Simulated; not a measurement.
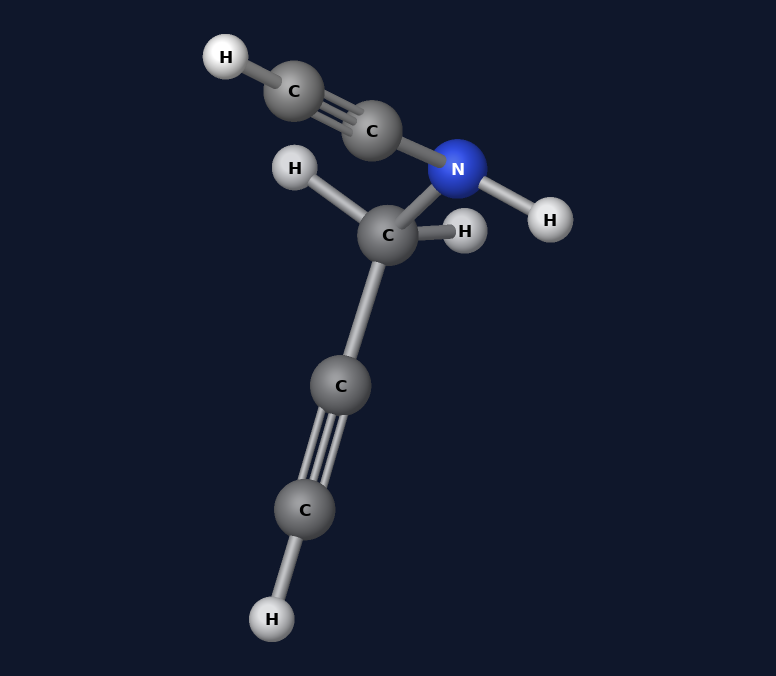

(Drawn from a calculation with the program.)

The picture shows a molecular structure as a ball-and-stick model. Double and triple bonds are drawn as two and three sticks.

Question: Count the atoms of each element.

Answer: C5H5N, 11 atoms: 5 carbon, 5 hydrogen and 1 nitrogen.

Question: Write the SMILES.

Answer: C#CCNC#C

Timing: the PBE0-D4/def2-TZVP relaxation behind this (11 atoms in its input) took 25 s of wall time on 4 threads of Arm Neoverse V1. The host was shared with other jobs. The program was a development build.
